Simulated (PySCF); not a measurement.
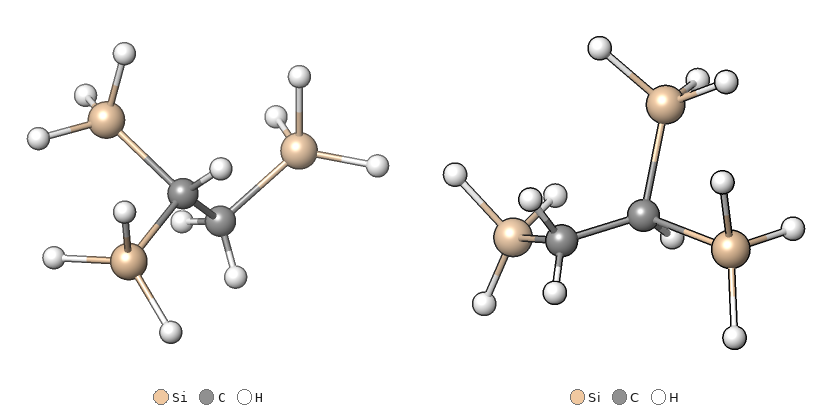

Two views of one molecule.

Geometry: a frame of a GFN2-xTB molecular-dynamics simulation, not a minimum.

Description:

It has 17 atoms: 2 carbon, 12 hydrogen and 3 silicon (C₂H₁₂Si₃). As SMILES it reads `[SiH3]CC([SiH3])[SiH3]`. It has no ring. Among its groups: Si–H bond. Coordination, clear cases only: 1 C tetrahedral; 1 Si tetrahedral.

Time and hardware: the PBE0/pcSseg-1 NMR shielding run behind this (17 atoms in its input) needed 18 s (wall time) on one thread of Arm Neoverse V1, with a peak memory of 0.78 GiB. The host was shared, so the time is rough.
